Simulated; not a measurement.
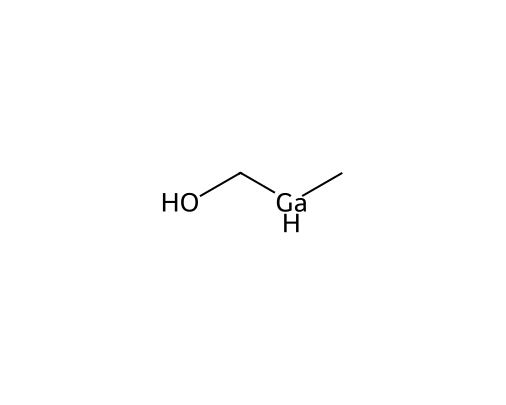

2D structure.

> Give its SMILES.

[CH3][GaH][CH2]O

> What is the molecular formula?

C2H7GaO.

> An optimisation with PBE0-D4/def2-TZVP gave a structure of which point group?

C1. Other conformers may differ.

The parts below concern this one geometry. Atoms keep their numbers from picture to picture. Computed geometry: PBE0-D4/def2-TZVP optimisation.

Shape

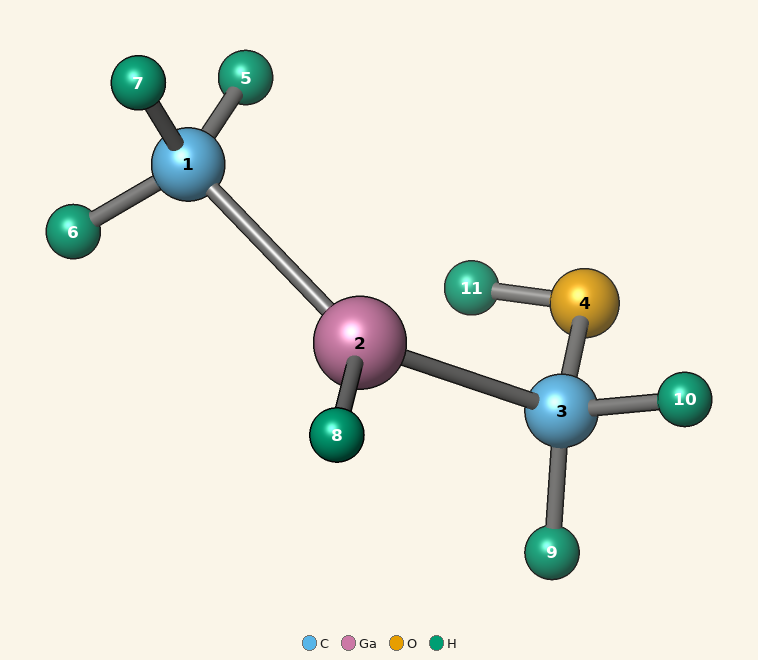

Atoms carry their numbers in the input.

> What is the geometry at O4?

O4 has 2 neighbours (C3 at 1.42, H11 at 0.96 Å); the arrangement is bent.

> Describe the coordination of atom 2.

Ga2 has 3 neighbours (C1 at 1.97, C3 at 1.99, H8 at 1.58 Å); the arrangement is trigonal planar.

> Describe the coordination of atom 1.

C1 has 4 neighbours (Ga2 at 1.97, H5 at 1.09, H6 at 1.10, H7 at 1.09 Å); the arrangement is tetrahedral.

> Describe the coordination of atom 3.

C3 has 4 neighbours (Ga2 at 1.99, O4 at 1.42, H9 at 1.10, H10 at 1.09 Å); the arrangement is tetrahedral.

> What is the dihedral angle C1–Ga2–C3–O4?

10° in size, that is syn (eclipsed).

Vibrations

Harmonic vibrations computed with RKS PBE0-D4/def2-TZVP at a stationary point of the same level.

> List the wavenumbers.

27 modes: 48, 91, 106, 202, 279, 379, 512, 570, 587, 610, 726, 766, 1058, 1154, 1221, 1250, 1364, 1443, 1453, 1460, 1935, 2975, 3043, 3069, 3120, 3145, 3877 cm⁻¹.

Dipole moment

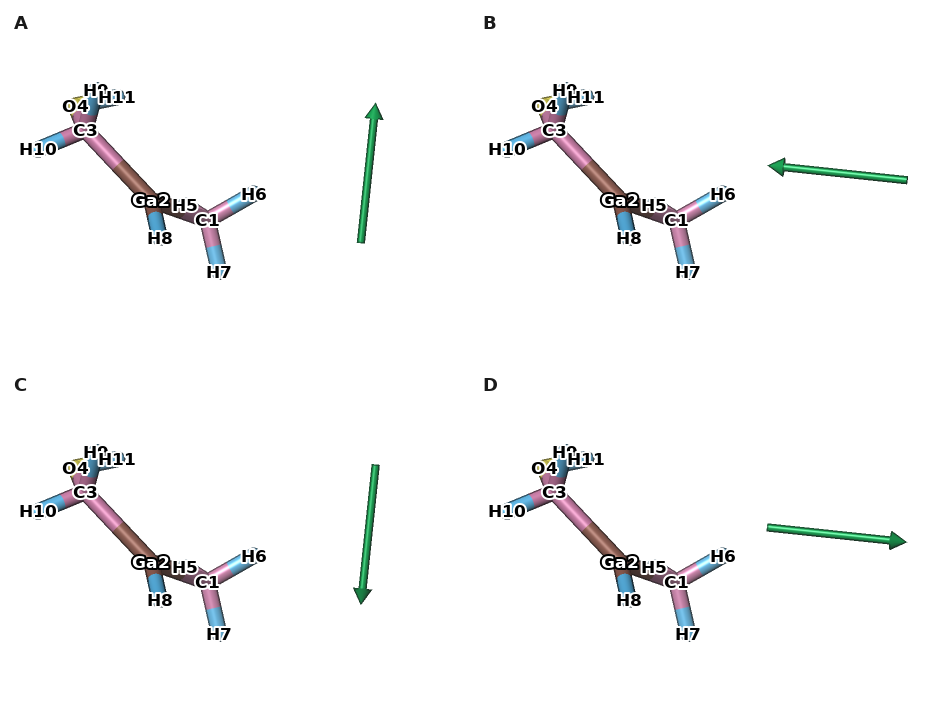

The same molecule four times, each with an arrow. Level of theory: RKS B3LYP-D4/def2-TZVPP.

> Which arrow points along the dipole moment, from the negative to the positive end?

D. The dipole moment is 1.43 D; it points from the side of H10 to the side of H6 (the outermost atoms at the two ends).

Charges

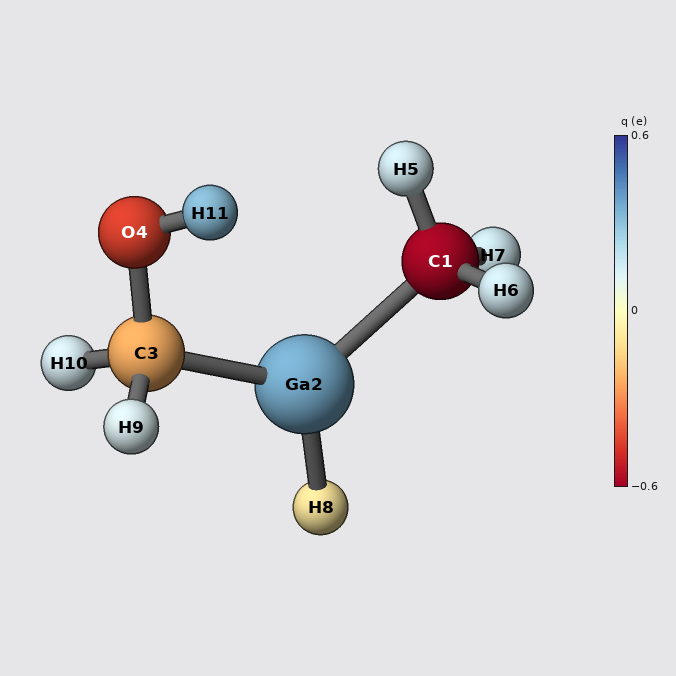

Atoms are coloured by their Mulliken charges. Properties computed with RKS PBE0-D4/def2-TZVP.

Give the Mulliken charges atom by atom.

```
atom  value (e)
  C1      −0.58
 Ga2       0.34
  C3      −0.23
  O4      −0.44
  H5       0.14
  H6       0.14
  H7       0.15
  H8      −0.08
  H9       0.11
 H10       0.13
 H11       0.31
```

Mulliken values depend strongly on the basis set and can even reverse the polarity of a bond.

Wall times with 11 atoms in the input: B3LYP-D4/def2-TZVPP single point, 7 s; PBE0-D4/def2-TZVP vibrational analysis, 3.7 min; PBE0-D4/def2-TZVP relaxation, 4.6 min. They ran on 4 threads of Arm Neoverse N1. Launch command: `dft run in.yaml --threads 4 --pin off --events-out ev --progress --plain --max-ram 10444MiB`. Each time covers all that its run computed. The hosts were shared, so the times are rough. The program was a development build.
